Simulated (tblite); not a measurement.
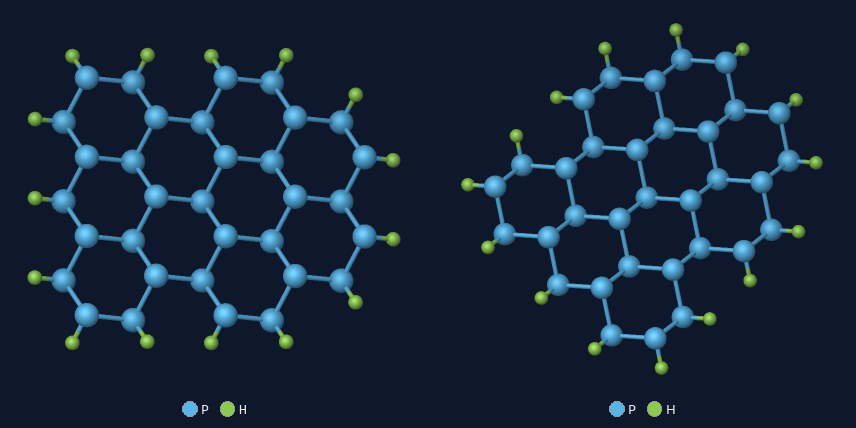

Both panels show the same species.

Geometry: a distorted geometry made from a computed force field structure, not a minimum.

Describe the molecule.

The molecule is P33H15.

Time and hardware: the GFN2-xTB geometry optimisation behind this (48 atoms in its input) took 13 s of wall time on 8 threads of Intel Xeon 6975P-C, with a peak memory of 0.18 GiB. The host was shared with other jobs, which can slow a run.
